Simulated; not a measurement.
**Geometry relaxation, with input and output: CH2GeN (charge −1)**

CH2GeN, charge −1, computed with wB97X-V/def2-SVP, RKS.

The geometry comes from this level: PBE0-D4/def2-TZVP. Figures and captions count atoms from 1; the log counts them from 0 in places.

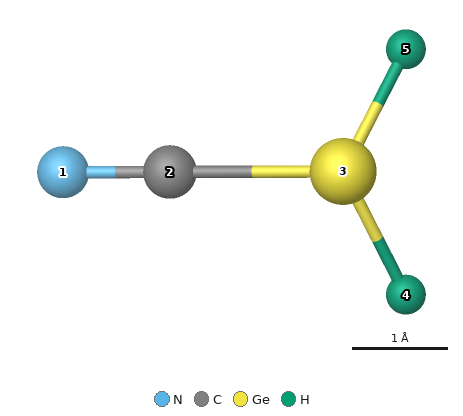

**Figure 1.** The starting structure (ball-and-stick view, seen on its broad side; atoms are numbered from 1 in the order of the input). Sticks mark near contacts. Bond lengths as drawn: C–Ge 1.91 Å, C–N 1.15 Å and Ge–H 1.53 Å.

Key numbers:

| quantity | value |
| --- | --- |
| outcome | converged |
| total energy | −2170.527195 hartree |
| basis functions | 70 |
| largest force | 0.001 eV/Å |
| SCF solution under orbital rotations | stable |
| hardware | 1 thread of Arm Neoverse N1, 60 GiB of memory available, shared host |
| wall time | 98 s |
| peak memory | 0.18 GiB |

Input file:
```yaml
crystal:
  periodic: [false, false, false]
  atoms:
    - {symbol: "N", position_ang: [1.590700, -1.029300, 1.293200]}
    - {symbol: C, position_ang: [0.838400, -0.535900, 0.570400]}
    - {symbol: Ge, position_ang: [-0.315900, 0.241400, -0.740100]}
    - {symbol: H, position_ang: [-1.658900, -0.498000, -0.695900]}
    - {symbol: H, position_ang: [-0.404300, 1.748400, -0.468900]}
basis:
  gaussian:
    orbitals: def2-SVP
relax: {}
total_charge: -1
magnetization:
  spin_polarized: false
  initial_magnetization: 0
hamiltonian:
  xc: {name: wB97X-V}
```

Launch command:
```bash
dft run input.yaml --threads 1 --pin off --max-ram 3480MiB --events-out events.jsonl --progress --plain --runs-dir runs
```

What the program printed:
```
The last accepted step is kept in runs//last_step.txt (removed where the run ends without a failure and the disk answers)
Functional definition: wB97X-V
  name "wB97X-V"
  parameter omega = 0.3/bohr
  parameter cx = 0.167
  parameter cx1 = 0.603
  parameter cx2 = 1.194
  parameter css0 = 0.556
  parameter css1 = -0.257
  parameter cos0 = 1.219
  parameter cos1 = -1.850
  parameter b = 6.0
  parameter c = 0.01
  exchange = spin_sum(e_x_unif_sr(omega)*poly(b97_u_x, 1 - cx, cx1, cx2)) + cx*exact_x_sr(omega) + exact_x_lr(omega)
  correlation = spin_sum(e_c_pw_same_spin*poly(b97_u_same, css0, css1))
      + integral(e_c_pw_opposite_spin*poly(b97_u_opposite, cos0, cos1)) + vv10(b, c)
777 factors; integrals over basis functions are off by at most 2.6e-4 eV
200 factors; integrals over basis functions are off by at most 9.0e-7 eV
mean field evaluation 1: about -59061.1858 eV, gradient 2.3e1 eV
mean field evaluation 2: about -59060.9606 eV, gradient 2.8e1 eV
mean field evaluation 4: about -59062.3219 eV, gradient 1.6e0 eV
mean field evaluation 8: about -59062.3482 eV, gradient 1.3e-1 eV
mean field evaluation 16: about -59062.3483 eV, gradient 4.6e-5 eV
mean field -59062.34833523 eV, -2170.5012674221 hartree, gradient 4.5e-5 eV, S^2 0.000000; 0 other end points of the search recorded, 0 dependent functions left out
the calculation of the forces begins
reference -59062.34833394 eV, -2170.5012673748 hartree; 24, 24 occupied and 46, 46 virtual orbitals, 777 factors
relax step   1: F+E_penalty+E_count = -59062.34833523 eV  Δ(F+E_penalty+E_count) = +0.000e0 eV  max|allowed force component| = 2.837e0 eV/Å  Δτ_max = 0.0000 Å  (28 SCF iters, accepted)
these checks for a lower state are left out or cut short: starts, cluster_reference, orbital_swaps, neighbouring_geometries, increment
777 factors; integrals over basis functions are off by at most 2.8e-4 eV
200 factors; integrals over basis functions are off by at most 9.9e-7 eV
mean field -59062.91352777 eV, -2170.5220378649 hartree, gradient 1.0e-5 eV, S^2 0.000000; 0 other end points of the search recorded, 0 dependent functions left out
the calculation of the forces begins
reference -59062.91352649 eV, -2170.5220378178 hartree; 24, 24 occupied and 46, 46 virtual orbitals, 777 factors
relax step   2: F+E_penalty+E_count = -59062.91352777 eV  Δ(F+E_penalty+E_count) = -5.652e-1 eV  max|allowed force component| = 1.549e0 eV/Å  Δτ_max = 0.1947 Å  (34 SCF iters, accepted)
these checks for a lower state are left out or cut short: starts, cluster_reference, orbital_swaps, neighbouring_geometries, increment
777 factors; integrals over basis functions are off by at most 2.6e-4 eV
200 factors; integrals over basis functions are off by at most 1.1e-6 eV
mean field evaluation 32: about -59063.0094 eV, gradient 1.8e-5 eV
mean field -59063.00940990 eV, -2170.5255614681 hartree, gradient 1.8e-5 eV, S^2 0.000000; 0 other end points of the search recorded, 0 dependent functions left out
the calculation of the forces begins
reference -59063.00940862 eV, -2170.5255614211 hartree; 24, 24 occupied and 46, 46 virtual orbitals, 777 factors
relax step   3: F+E_penalty+E_count = -59063.00940990 eV  Δ(F+E_penalty+E_count) = -9.588e-2 eV  max|allowed force component| = 9.097e-1 eV/Å  Δτ_max = 0.1971 Å  (34 SCF iters, accepted)
these checks for a lower state are left out or cut short: starts, cluster_reference, orbital_swaps, neighbouring_geometries, increment
777 factors; integrals over basis functions are off by at most 2.6e-4 eV
200 factors; integrals over basis functions are off by at most 1.1e-6 eV
mean field -59063.05137238 eV, -2170.5271035609 hartree, gradient 7.1e-6 eV, S^2 0.000000; 0 other end points of the search recorded, 0 dependent functions left out
the calculation of the forces begins
reference -59063.05137110 eV, -2170.5271035139 hartree; 24, 24 occupied and 46, 46 virtual orbitals, 777 factors
relax step   4: F+E_penalty+E_count = -59063.05137238 eV  Δ(F+E_penalty+E_count) = -4.196e-2 eV  max|allowed force component| = 5.899e-2 eV/Å  Δτ_max = 0.0690 Å  (33 SCF iters, accepted)
these checks for a lower state are left out or cut short: starts, cluster_reference, orbital_swaps, neighbouring_geometries, increment
777 factors; integrals over basis functions are off by at most 2.6e-4 eV
200 factors; integrals over basis functions are off by at most 1.1e-6 eV
mean field -59063.05289761 eV, -2170.5271596120 hartree, gradient 6.5e-6 eV, S^2 0.000000; 0 other end points of the search recorded, 0 dependent functions left out
the calculation of the forces begins
reference -59063.05289633 eV, -2170.5271595650 hartree; 24, 24 occupied and 46, 46 virtual orbitals, 777 factors
relax step   5: F+E_penalty+E_count = -59063.05289761 eV  Δ(F+E_penalty+E_count) = -1.525e-3 eV  max|allowed force component| = 6.915e-2 eV/Å  Δτ_max = 0.0145 Å  (34 SCF iters, accepted)
these checks for a lower state are left out or cut short: starts, cluster_reference, orbital_swaps, neighbouring_geometries, increment
777 factors; integrals over basis functions are off by at most 2.5e-4 eV
200 factors; integrals over basis functions are off by at most 1.2e-6 eV
mean field -59063.05324545 eV, -2170.5271723951 hartree, gradient 8.5e-6 eV, S^2 0.000000; 0 other end points of the search recorded, 0 dependent functions left out
the calculation of the forces begins
reference -59063.05324417 eV, -2170.5271723480 hartree; 24, 24 occupied and 46, 46 virtual orbitals, 777 factors
relax step   6: F+E_penalty+E_count = -59063.05324545 eV  Δ(F+E_penalty+E_count) = -3.478e-4 eV  max|allowed force component| = 1.453e-1 eV/Å  Δτ_max = 0.0210 Å  (33 SCF iters, accepted)
these checks for a lower state are left out or cut short: starts, cluster_reference, orbital_swaps, neighbouring_geometries, increment
777 factors; integrals over basis functions are off by at most 2.5e-4 eV
200 factors; integrals over basis functions are off by at most 1.2e-6 eV
mean field -59063.05379658 eV, -2170.5271926487 hartree, gradient 6.2e-6 eV, S^2 0.000000; 0 other end points of the search recorded, 0 dependent functions left out
the calculation of the forces begins
reference -59063.05379530 eV, -2170.5271926017 hartree; 24, 24 occupied and 46, 46 virtual orbitals, 777 factors
relax step   7: F+E_penalty+E_count = -59063.05379658 eV  Δ(F+E_penalty+E_count) = -5.511e-4 eV  max|allowed force component| = 6.770e-2 eV/Å  Δτ_max = 0.0071 Å  (34 SCF iters, accepted)
these checks for a lower state are left out or cut short: starts, cluster_reference, orbital_swaps, neighbouring_geometries, increment
777 factors; integrals over basis functions are off by at most 2.5e-4 eV
200 factors; integrals over basis functions are off by at most 1.2e-6 eV
mean field evaluation 64: about -59063.0538 eV, gradient 1.2e-4 eV
mean field -59063.05384895 eV, -2170.5271945730 hartree, gradient 2.4e-5 eV, S^2 0.000000; 0 other end points of the search recorded, 0 dependent functions left out
the calculation of the forces begins
reference -59063.05384767 eV, -2170.5271945259 hartree; 24, 24 occupied and 46, 46 virtual orbitals, 777 factors
relax step   8: F+E_penalty+E_count = -59063.05384895 eV  Δ(F+E_penalty+E_count) = -5.236e-5 eV  max|allowed force component| = 1.279e-3 eV/Å  Δτ_max = 0.0016 Å  (26 SCF iters, accepted)
```

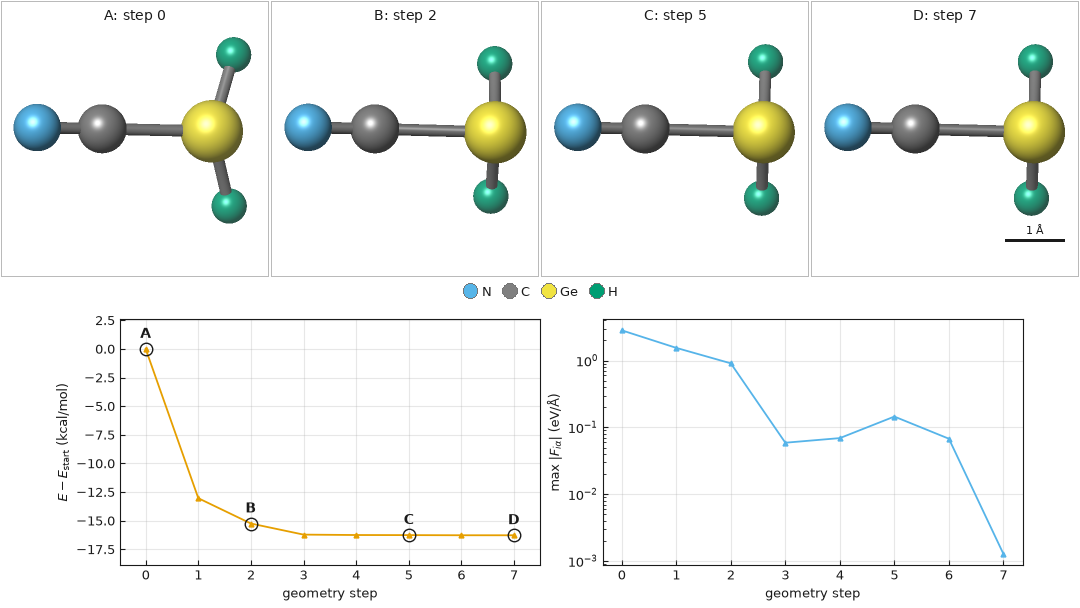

**Figure 2.** Frames of the relaxation (ball-and-stick view, seen at a tilt) above the curves, on which the letters mark them (the first geometry is step 0 here and step 1 in the log).

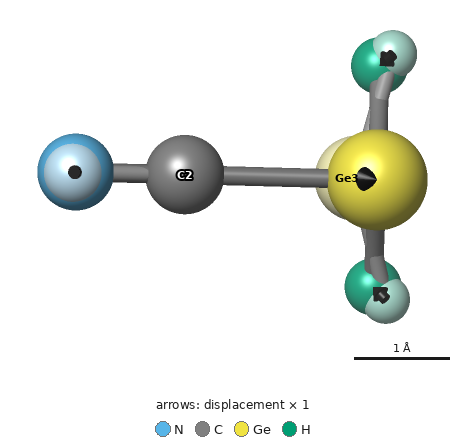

**Figure 3.** Start (faint) and end (solid) with the displacements as black arrows, at true length (ball-and-stick view, seen at a tilt). The two geometries are laid on each other by the best rigid fit. The atom that moves furthest after the best rigid fit is Ge3 (0.33 Å). Largest moves by element: Ge 0.33 Å, H 0.20 Å, N 0.11 Å, C 0.06 Å. Among the contacts that change: C2–Ge3 1.912 → 2.031 Å, Ge3–H4 1.534 → 1.599 Å, N1–C2 1.154 → 1.166 Å. Among the angles that change: H4–Ge3–H5 114.7° → 93.4°, C2–Ge3–H4 108.2° → 92.5°. The energy falls by 16.3 kcal/mol in 7 geometry steps. Largest force component: 2.8 eV/Å at the start, 0.0013 eV/Å at the end. (Atoms are counted from 1 in the order of the input.)

```
777 factors; integrals over basis functions are off by at most 2.5e-4 eV
200 factors; integrals over basis functions are off by at most 1.2e-6 eV
mean field -59063.05384895 eV, -2170.5271945730 hartree, gradient 2.4e-5 eV, S^2 0.000000; 1 other end points of the search recorded, 0 dependent functions left out
the calculation of the forces begins
reference -59063.05384767 eV, -2170.5271945259 hartree; 24, 24 occupied and 46, 46 virtual orbitals, 777 factors
Total energy: -59063.05384767 eV, -2170.5271945259 hartree
Atom 0 at     1.502603    -0.985528     1.347846 Å, force    -0.000445     0.000249    -0.000003 eV/Å
Atom 1 at     0.823728    -0.522683     0.520625 Å, force     0.000095     0.000015    -0.000672 eV/Å
Atom 2 at    -0.219254     0.219340    -1.056230 Å, force     0.001279    -0.000683    -0.000310 eV/Å
Atom 3 at    -1.594082    -0.404747    -0.529147 Å, force    -0.000990    -0.000729     0.000397 eV/Å
Atom 4 at    -0.462994     1.620218    -0.324394 Å, force     0.000060     0.001148     0.000588 eV/Å
Dipole moment:    -0.244049     0.174891    -0.381466 e Å
```

Trajectory as extended XYZ (Å, eV, eV/Å), 8 frames, from step=1 to step=8:
```
5
Properties=species:S:1:pos:R:3:forces:R:3 step=1 energy=-59062.34834
N     1.5907   -1.0293    1.2932    1.2537  -0.7954   0.9397
C     0.8384   -0.5359    0.5704   -1.2334   0.6707   0.1830
Ge   -0.3159    0.2414   -0.7401    0.9749  -0.2574  -2.8375
H    -1.6589   -0.4980   -0.6959   -0.5574   0.0843   0.8465
H    -0.4043    1.7484   -0.4689   -0.4377   0.2978   0.8683
5
Properties=species:S:1:pos:R:3:forces:R:3 step=2 energy=-59062.91353
N     1.5610   -1.0151    1.3172   -0.2779   0.1876  -0.3197
C     0.8200   -0.5242    0.5562    0.4100  -0.3389   1.0872
Ge   -0.2352    0.2140   -0.9152   -0.0223   0.1692  -1.5494
H    -1.6482   -0.4488   -0.6084    0.0413   0.1638   0.4084
H    -0.4477    1.7007   -0.3912   -0.1513  -0.1816   0.3736
5
Properties=species:S:1:pos:R:3:forces:R:3 step=3 energy=-59063.00941
N     1.5106   -0.9889    1.3372   -0.1106   0.0514   0.1037
C     0.8012   -0.5124    0.5434    0.2074  -0.0766  -0.3892
Ge   -0.1898    0.2080   -1.1069   -0.4495   0.1592   0.9097
H    -1.5853   -0.3736   -0.5069    0.1992  -0.0261  -0.3079
H    -0.4866    1.5935   -0.3080    0.1536  -0.1079  -0.3162
5
Properties=species:S:1:pos:R:3:forces:R:3 step=4 energy=-59063.05137
N     1.5261   -0.9980    1.3409   -0.0590   0.0323   0.0067
C     0.8204   -0.5231    0.5429    0.0274  -0.0117  -0.0366
Ge   -0.2149    0.2156   -1.0431   -0.0419   0.0237  -0.0025
H    -1.6079   -0.3992   -0.5437    0.0534   0.0076   0.0192
H    -0.4737    1.6312   -0.3384    0.0201  -0.0519   0.0132
5
Properties=species:S:1:pos:R:3:forces:R:3 step=5 energy=-59063.05290
N     1.5135   -0.9908    1.3400   -0.0342   0.0168   0.0226
C     0.8164   -0.5198    0.5326    0.0692  -0.0389   0.0024
Ge   -0.2150    0.2162   -1.0483   -0.0424   0.0274  -0.0363
H    -1.5980   -0.4019   -0.5352    0.0033  -0.0034   0.0056
H    -0.4669    1.6230   -0.3305    0.0041  -0.0019   0.0057
5
Properties=species:S:1:pos:R:3:forces:R:3 step=6 energy=-59063.05325
N     1.5012   -0.9849    1.3499    0.1270  -0.0831   0.1203
C     0.8294   -0.5255    0.5173   -0.1453   0.0896  -0.0832
Ge   -0.2185    0.2185   -1.0523   -0.0101   0.0125  -0.0677
H    -1.5965   -0.4031   -0.5305    0.0145  -0.0090   0.0154
H    -0.4656    1.6217   -0.3257    0.0139  -0.0100   0.0153
5
Properties=species:S:1:pos:R:3:forces:R:3 step=7 energy=-59063.05380
N     1.5019   -0.9852    1.3483   -0.0531   0.0364  -0.0665
C     0.8235   -0.5224    0.5196    0.0562  -0.0382   0.0677
Ge   -0.2194    0.2195   -1.0570   -0.0100   0.0046   0.0098
H    -1.5941   -0.4062   -0.5286    0.0086   0.0079  -0.0046
H    -0.4618    1.6209   -0.3236   -0.0017  -0.0106  -0.0065
5
Properties=species:S:1:pos:R:3:forces:R:3 step=8 energy=-59063.05385
N     1.5026   -0.9855    1.3478   -0.0004   0.0002   0.0000
C     0.8237   -0.5227    0.5206    0.0001   0.0000  -0.0007
Ge   -0.2193    0.2193   -1.0562    0.0013  -0.0007  -0.0003
H    -1.5941   -0.4047   -0.5291   -0.0010  -0.0007   0.0004
H    -0.4630    1.6202   -0.3244    0.0001   0.0011   0.0006
```
